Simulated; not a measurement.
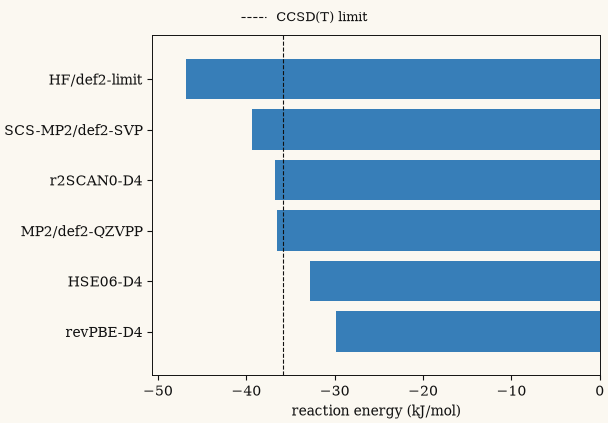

Electronic reaction energy of SiH₂S₂F₂ (F[Si](F)(S)S) + HCl (Cl) → SiHSClF₂ (F[Si](F)(S)Cl) + H₂S (S) (SMILES in brackets) at several levels (functionals in def2-TZVPP unless a basis is named), isolated molecules at PBE0-D4 triple-zeta geometries, minima by their frequencies, no zero-point or thermal terms. The line is frozen-core CCSD(T) at the basis limit (MP2 extrapolated from triple and quadruple zeta, plus CCSD(T) less MP2 in a smaller set). The distance of SCS-MP2/def2-SVP and MP2/def2-QZVPP to the limit includes basis error.

Question: Which level comes closest to the line (CCSD(T) limit), and which misses most?

Answer: Closest MP2/def2-QZVPP (−36.5 kJ/mol), against −35.9 kJ/mol; farthest HF/def2-limit (−46.9 kJ/mol).

Question: What range do the values span, the line included?

Answer: From −46.9 kJ/mol (HF/def2-limit) to −29.9 kJ/mol (revPBE-D4).
